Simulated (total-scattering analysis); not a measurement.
# S(Q) of amorphous Cu₆₀Zr₄₀

Amorphous Cu₆₀Zr₄₀ at 300 K, in a periodic box of 600 atoms; classical molecular dynamics, Finnis-Sinclair Cu-Zr potential (Mendelev, file CuZr_mm.eam.fs of the LAMMPS distribution). The density is 7.37 g/cm³. All curves are averages over 8.0 ps. How it was made: 600 atoms placed at random at 6.91 g/cm³, melted at 2870 K for 8 ps, cooled at 100 K/ps. So fast a quench leaves no time for crystals.

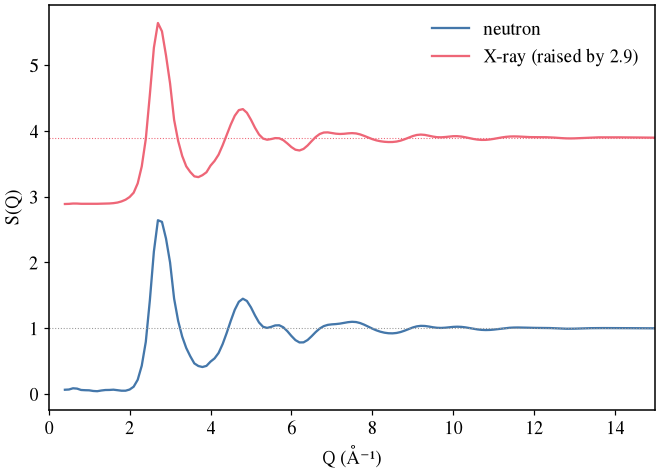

The X-ray curve is highest at Q = 2.72 Å⁻¹ (S ≈ 2.8), the neutron curve at 2.74 Å⁻¹ (S ≈ 2.7). The two differ because they weigh the pairs of atoms differently: Zr–Zr counts for 23 % with X-rays (at Q = 0, by the numbers of electrons) and 15 % with neutrons, Cu–Cu for 27 % and 38 %.

| pair | share for X-rays at Q = 0 (%) | share for neutrons (%) |
| --- | --- | --- |
| Zr–Cu | 49.9 | 47.2 |
| Cu–Cu | 27.1 | 38.2 |
| Zr–Zr | 22.9 | 14.6 |

Unless a measurement is named, the values are calculated.

The run (LAMMPS, dynamics of 24461 steps in all, Zr2Cu3, 600 atoms) took 54 s on 1 thread of Arm Neoverse V2, shared host.
